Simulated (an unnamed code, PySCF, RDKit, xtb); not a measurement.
# Isomers of ZrH2Br2O2, a sample narrowed down, part 2 of 2

Which of a sample of isomers of ZrH2Br2O2 is the most stable in the gas at 298.15 K, and what are its properties? The sample is small against all isomers, and the most stable one of this formula need not be in it. One structure proposed beforehand is put among the starts (marked given), to see whether the search confirms or beats it.

xtb, the unnamed code and PySCF; isolated molecules. Earlier steps stand in the parts before.

**12. Putting it together**

Energies in kcal/mol from c424; G adds the thermal terms to the CCSD(T)/def2-SVP + MP2/def2-TZVPP - MP2/def2-SVP energy. The columns left of the relaxed level are at the tight-binding geometries.

```csv
label,SMILES,spin,r2SCAN-D4/def2-SVP,PBE0-D4/def2-SVP,HF/def2-SVP,MP2/def2-SVP,CCSD(T)/def2-SVP + MP2/def2-TZVPP - MP2/def2-SVP,G,share at equilibrium,T1
c424,[OH][Zr]([OH])([Br])[Br],singlet,0.0,0.0,0.0,0.0,0.0,0.0,100.0 %,0.014
c424t,[OH][Zr]([OH])([Br])[Br] ‡,triplet,114.6,80.7,75.6,91.9,85.8,84.8,< 0.1 %,0.016
```

‡ marks the bonded skeleton alone, with all bonds drawn single: no Lewis structure was assigned that passes a check against the bond lengths.

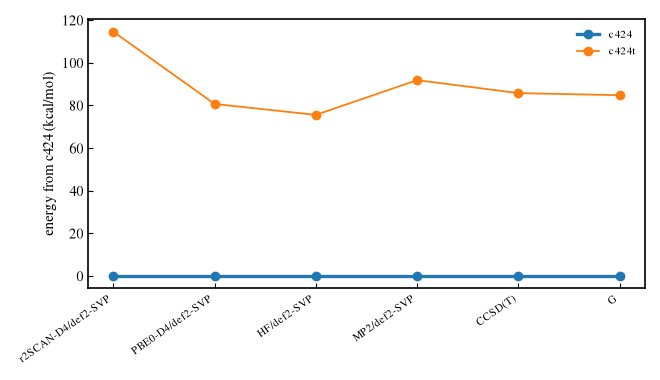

The finalists at each level, measured from c424.

Lowest found: c424, `[OH][Zr]([OH])([Br])[Br]`, a singlet. Bond lengths: Br1–Zr5 2.516 Å, Br2–Zr5 2.516 Å, O3–Zr5 1.891 Å, O4–Zr5 1.891 Å, O3–H6 0.957 Å, O4–H7 0.957 Å. Angles: Br1–Zr5–Br2 110.6°, Br1–Zr5–O3 108.9°, Br1–Zr5–O4 108.9°, Br2–Zr5–O3 108.9°, Br2–Zr5–O4 108.9°, O3–Zr5–O4 110.5°, Zr5–O3–H6 173.8°, Zr5–O4–H7 174.0°.

```xyz
7

Br   -1.2436   -1.2495   -1.7584
Br    1.1008    2.1469   -1.4769
O    -1.1620    0.9785    1.0740
O     1.3872   -0.7464    0.6535
Zr    0.0335    0.2589   -0.2018
H    -1.7094    1.2972    1.7917
H     2.0280   -1.2315    1.1736
```

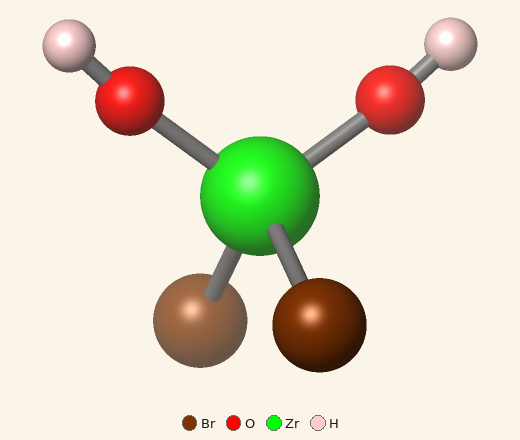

The lowest structure found, seen from a chosen angle (bromine brown, oxygen red, zirconium green, hydrogen pink).

**13. Density, orbitals and dipole (PBE0/def2-TZVPD)**

input.yaml reads:

```yaml
crystal:
  periodic: [false, false, false]
  atoms:
    - {symbol: Br, position_ang: [-1.243637, -1.249473, -1.758405]}
    - {symbol: Br, position_ang: [1.100831, 2.146851, -1.476887]}
    - {symbol: O, position_ang: [-1.161992, 0.978479, 1.073997]}
    - {symbol: O, position_ang: [1.387239, -0.746402, 0.653453]}
    - {symbol: Zr, position_ang: [0.033541, 0.258900, -0.201786]}
    - {symbol: H, position_ang: [-1.709444, 1.297233, 1.791722]}
    - {symbol: H, position_ang: [2.027972, -1.231465, 1.173645]}
basis:
  gaussian:
    orbitals: def2-TZVPD
hamiltonian:
  xc: pbe0
output: {forces: true, orbitals: {seedname: orbitals}}
```

The run is started by

```console
$ dft run input.yaml --threads 2 --pin off --max-ram 6090MiB --events-out events.jsonl --progress --plain --runs-dir runs
```

The log of the run (excerpt; [...] marks lines left out):

```text
Warning: RAYON_NUM_THREADS=2 ignored (pool sized by the plan → 2); use --threads N
Functional definition: PBE0
  name "PBE0"
[...]
1813 factors; their error is unknown
[...]
mean field -145488.96897405 eV, -5346.6209938313 hartree, gradient 4.5e-5 eV, S^2 0.000000; 0 other end points of the search recorded, 0 dependent functions left out
[...]
reference -145488.96902680 eV, -5346.6209957699 hartree; 50, 50 occupied and 202, 202 virtual orbitals, 1813 factors
Total energy: -145488.96902680 eV, -5346.6209957699 hartree
Atom 0 at    -1.243637    -1.249473    -1.758405 Å, force    -0.006058    -0.007153    -0.006636 eV/Å
Atom 1 at     1.100831     2.146851    -1.476887 Å, force     0.005058     0.008957    -0.005397 eV/Å
Atom 2 at    -1.161992     0.978479     1.073997 Å, force    -0.133570     0.080217     0.146005 eV/Å
Atom 3 at     1.387239    -0.746402     0.653453 Å, force     0.151960    -0.112928     0.098525 eV/Å
Atom 4 at     0.033541     0.258900    -0.201786 Å, force    -0.000219     0.000380    -0.004191 eV/Å
Atom 5 at    -1.709444     1.297233     1.791722 Å, force     0.116864    -0.069594    -0.135108 eV/Å
Atom 6 at     2.027972    -1.231465     1.173645 Å, force    -0.134034     0.100122    -0.093198 eV/Å
Dipole moment:     0.059375    -0.106540     0.793860 e Å
```

Run time: 20 s. Hardware: 2 threads of Arm Neoverse V2, shared host; peak memory 1.1 GiB.

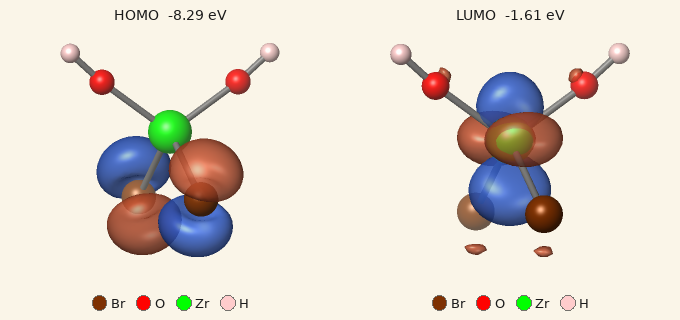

Frontier orbitals of this run, surfaces at ±0.2 Å^-3/2.

**14. Electronic excitations (TD-CAM-B3LYP/def2-SVPD)**

An in-house driver calls PySCF's response routines at TD-CAM-B3LYP/def2-SVPD; it has no typed input.

The log of the run:

```text
coarse grid: 38176 points
cycle   1  E = -5346.3110490392  dE = -7.883e+00  |g| = 1.353e+00  |ddm| = 5.518e+00
cycle   2  E = -5346.1204520321  dE =  1.906e-01  |g| = 1.660e+00  |ddm| = 3.446e+00
cycle   3  E = -5346.7453141510  dE = -6.249e-01  |g| = 2.095e-01  |ddm| = 1.669e+00
cycle   4  E = -5346.7492441278  dE = -3.930e-03  |g| = 1.629e-01  |ddm| = 5.073e-01
cycle   5  E = -5346.7553772889  dE = -6.133e-03  |g| = 1.916e-02  |ddm| = 1.924e-01
cycle   6  E = -5346.7554403127  dE = -6.302e-05  |g| = 3.430e-03  |ddm| = 2.602e-02
cycle   7  E = -5346.7554452791  dE = -4.966e-06  |g| = 8.426e-04  |ddm| = 8.951e-03
final grid: 73712 points
cycle   8  E = -5346.7553751405  dE = -6.650e-07  |g| = 4.920e-04  |ddm| = 3.389e-03
cycle   9  E = -5346.7553752054  dE = -6.488e-08  |g| = 3.584e-04  |ddm| = 1.164e-03
cycle  10  E = -5346.7553752220  dE = -1.658e-08  |g| = 7.686e-05  |ddm| = 3.474e-04
cycle  11  E = -5346.7553752245  dE = -2.469e-09  |g| = 6.631e-05  |ddm| = 1.957e-04
cycle  12  E = -5346.7553752257  dE = -1.231e-09  |g| = 9.661e-06  |ddm| = 1.056e-04
cycle  13  E = -5346.7553752258  dE = -4.002e-11  |g| = 3.218e-06  |ddm| = 2.560e-05
converged SCF energy = -5346.7553752258

Static polarisability (au): isotropic 92.110, principal 81.000 89.796 105.533

Singlet excitations
state   eV       nm        f      main configurations
  1   5.6199    220.6   0.00000   H-1->L 0.98
  2   5.7385    216.1   0.00011   H-2->L 0.95
  3   5.7491    215.7   0.05985   H->L 0.84, H-2->L+1 0.10
  4   6.0395    205.3   0.00214   H->L+1 0.94
  5   6.1283    202.3   0.00027   H-3->L 0.52, H-1->L+1 0.39
  6   6.3941    193.9   0.01249   H-4->L 0.78, H-2->L+1 0.20
  7   6.4367    192.6   0.00000   H-3->L+1 0.65, H->L+4 0.26
  8   6.4765    191.4   0.00269   H->L+3 0.55, H-3->L 0.26, H-1->L+1 0.14

Triplet excitations (Tamm-Dancoff, eV): 5.2325 5.5006 5.5981
```

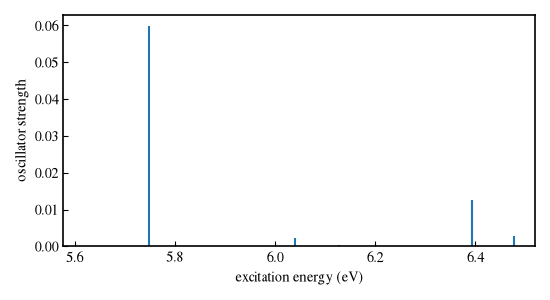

Vertical excitations as sticks.

The roots found:

```csv
excited state,energy (eV),strength
1,5.620,0.0000
2,5.739,0.0001
3,5.749,0.0599
4,6.040,0.0021
5,6.128,0.0003
6,6.394,0.0125
7,6.437,0.0000
8,6.476,0.0027
```

**15. The cation at the same geometry (PBE0/def2-TZVPD)**

input.yaml reads:

```yaml
basis:
  gaussian:
    orbitals: def2-TZVPD
crystal:
  periodic: [false, false, false]
  atoms:
    - symbol: Br
      position_ang: [-1.243637, -1.249473, -1.758405]
    - symbol: Br
      position_ang: [1.100831, 2.146851, -1.476887]
    - symbol: O
      position_ang: [-1.161992, 0.978479, 1.073997]
    - symbol: O
      position_ang: [1.387239, -0.746402, 0.653453]
    - symbol: Zr
      position_ang: [0.033541, 0.258900, -0.201786]
    - symbol: H
      position_ang: [-1.709444, 1.297233, 1.791722]
    - symbol: H
      position_ang: [2.027972, -1.231465, 1.173645]
total_charge: 1
magnetization:
  spin_polarized: true
  initial_magnetization: 1
hamiltonian:
  xc: pbe0
```

The run is started by

```console
$ dft run input.yaml --threads 2 --pin off --max-ram 6090MiB --events-out events.jsonl --progress --plain --runs-dir runs
```

The log of the run:

```text
Warning: RAYON_NUM_THREADS=2 ignored (pool sized by the plan → 2); use --threads N
[... 2 set-up lines as earlier in the session ...]
  parameter a = 0.25
  parameter kappa = 0.804
  parameter beta = 0.06672455060314922
  exchange = (1 - a)*pbe_x(kappa = kappa, mu = beta*pi^2/3) + a*exact_x
  correlation = pbe_c(beta = beta)
1813 factors; their error is unknown
mean field evaluation 1: about -145458.1690 eV, gradient 7.8e1 eV
mean field evaluation 2: about -145271.1038 eV, gradient 2.0e2 eV
mean field evaluation 4: about -145476.4091 eV, gradient 1.8e1 eV
mean field evaluation 8: about -145478.1405 eV, gradient 1.9e-1 eV
mean field evaluation 16: about -145478.8062 eV, gradient 3.0e-3 eV
mean field evaluation 32: about -145478.8062 eV, gradient 3.6e-5 eV
mean field evaluation 64: about -145478.5718 eV, gradient 4.8e-2 eV
mean field -145478.80618006 eV, -5346.2475180407 hartree, gradient 9.0e-6 eV, S^2 0.763394; 8 other end points of the search recorded, 0 dependent functions left out
reference -145478.80622442 eV, -5346.2475196708 hartree; 50, 49 occupied and 202, 203 virtual orbitals, 1813 factors
Total energy: -145478.80622442 eV, -5346.2475196708 hartree
```

It took 2.4 min on 2 threads of Arm Neoverse V2, shared host; peak memory 2.1 GiB.

Difference from the parent: 10.16 eV.

**16. The anion at the same geometry (PBE0/def2-TZVPD)**

input.yaml reads:

```yaml
crystal:
  periodic: [false, false, false]
  atoms:
    - {symbol: Br, position_ang: [-1.243637, -1.249473, -1.758405]}
    - {symbol: Br, position_ang: [1.100831, 2.146851, -1.476887]}
    - {symbol: O, position_ang: [-1.161992, 0.978479, 1.073997]}
    - {symbol: O, position_ang: [1.387239, -0.746402, 0.653453]}
    - {symbol: Zr, position_ang: [0.033541, 0.258900, -0.201786]}
    - {symbol: H, position_ang: [-1.709444, 1.297233, 1.791722]}
    - {symbol: H, position_ang: [2.027972, -1.231465, 1.173645]}
basis:
  gaussian:
    orbitals: def2-TZVPD
total_charge: -1
magnetization:
  spin_polarized: true
  initial_magnetization: 1
hamiltonian:
  xc: {name: PBE0}
scf:
  lower_state_search: off
```

The run is started by

```console
$ dft run input.yaml --threads 2 --pin off --max-ram 6090MiB --events-out events.jsonl --progress --plain --runs-dir runs
```

The log of the run (excerpt; [...] marks lines left out):

```text
Warning: RAYON_NUM_THREADS=2 ignored (pool sized by the plan → 2); use --threads N
[... 2 set-up lines as earlier in the session ...]
[...]
1813 factors; their error is unknown
[...]
mean field -145488.94232563 eV, -5346.6200145199 hartree, gradient 4.3e-6 eV, S^2 0.753072; 0 other end points of the search recorded, 0 dependent functions left out
reference -145488.94237121 eV, -5346.6200161948 hartree; 51, 50 occupied and 201, 202 virtual orbitals, 1813 factors
Total energy: -145488.94237121 eV, -5346.6200161948 hartree
Checks for a lower state left out: stability, starts, cluster_reference, orbital_swaps, neighbouring_geometries, increment
```

Wall time 25 s (2 threads of Arm Neoverse V2, shared host); peak memory 1.2 GiB.

Parent less the species with the added electron: -0.03 eV. In this basis the extra electron isn't bound at this geometry, so the number hangs on the basis; a diffuse state bound by the dipole can't be described by it.

**17. The triplet at the same geometry (PBE0/def2-TZVPD)**

input.yaml, as its differences from that of step 16:

```diff
@@ -13,9 +13,6 @@
     orbitals: def2-TZVPD
-total_charge: -1
 magnetization:
   spin_polarized: true
-  initial_magnetization: 1
+  initial_magnetization: 2
 hamiltonian:
   xc: {name: PBE0}
-scf:
-  lower_state_search: off
```

The run is started by

```console
$ dft run input.yaml --threads 2 --pin off --max-ram 6090MiB --events-out events.jsonl --progress --plain --runs-dir runs
```

The log of the run (excerpt; [...] marks lines left out):

```text
Warning: RAYON_NUM_THREADS=2 ignored (pool sized by the plan → 2); use --threads N
[... 7 set-up lines as earlier in the session ...]
1813 factors; their error is unknown
mean field evaluation 1: about -145470.4939 eV, gradient 6.1e1 eV
mean field evaluation 2: about -145399.1585 eV, gradient 1.4e2 eV
mean field evaluation 4: about -145482.8583 eV, gradient 7.9e0 eV
mean field evaluation 8: about -145483.1977 eV, gradient 3.2e-1 eV
mean field evaluation 16: about -145483.8638 eV, gradient 3.1e-3 eV
mean field evaluation 32: about -145483.8638 eV, gradient 5.2e-5 eV
mean field -145483.86379055 eV, -5346.4333817979 hartree, gradient 1.2e-5 eV, S^2 2.005314; 7 other end points of the search recorded, 0 dependent functions left out
reference -145483.86385132 eV, -5346.4333840312 hartree; 51, 49 occupied and 201, 203 virtual orbitals, 1813 factors
Total energy: -145483.86385132 eV, -5346.4333840312 hartree
```

Run time: 2.1 min. Hardware: 2 threads of Arm Neoverse V2, shared host; peak memory 2.1 GiB.

It lies 5.11 eV above the singlet.

**18. Summary of results**

What follows sums up all 2 parts.

| quantity | value |
| --- | --- |
| lowest structure found | [OH][Zr]([OH])([Br])[Br], singlet |
| next finalist | [OH][Zr]([OH])([Br])[Br] ‡, triplet, 84.8 kcal/mol higher in G |
| share at equilibrium, among the finalists | 100.0 % |
| funnel | 9 starts, 1 minima at GFN2-xTB from these starts (2 with those found later), 2 screening runs, 2 relaxed, 2 ranked |
| dipole moment (PBE0/def2-TZVPD) | 3.86 D |
| HOMO energy (PBE0/def2-TZVPD) | -8.29 eV |
| LUMO energy (PBE0/def2-TZVPD) | -1.61 eV |
| HOMO–LUMO gap (PBE0/def2-TZVPD) | 6.68 eV |
| lowest excitation (TD-CAM-B3LYP/def2-SVPD) | 5.62 eV (f = 0.000) |
| strongest of the states computed, same level | 5.75 eV (f = 0.060) |
| lowest triplet excitation, same level, Tamm-Dancoff | 5.23 eV |
| vertical ionisation energy | 10.16 eV |
| vertical electron affinity | -0.03 eV (unbound: the value depends on the basis) |
| vertical triplet less singlet | +5.11 eV |

In words: `[OH][Zr]([OH])([Br])[Br]` comes out lowest. Among the finalists first place is clear (84.8 kcal/mol); structures outside the list aren't covered. All structures in one piece share one bonding pattern, so no isomers were compared. Spin-orbit coupling, which matters for elements this heavy, is left out. The structure proposed beforehand is the winner, but it had no rival of another bonding pattern. Lowest found is not proven lowest: the search is finite, and each finalist counts with one conformer. Only 1 drawn pattern was tried, so whole families of isomers are missing, and the result ranks this sample alone.

‡ marks the bonded skeleton alone, with all bonds drawn single: no Lewis structure was assigned that passes a check against the bond lengths.
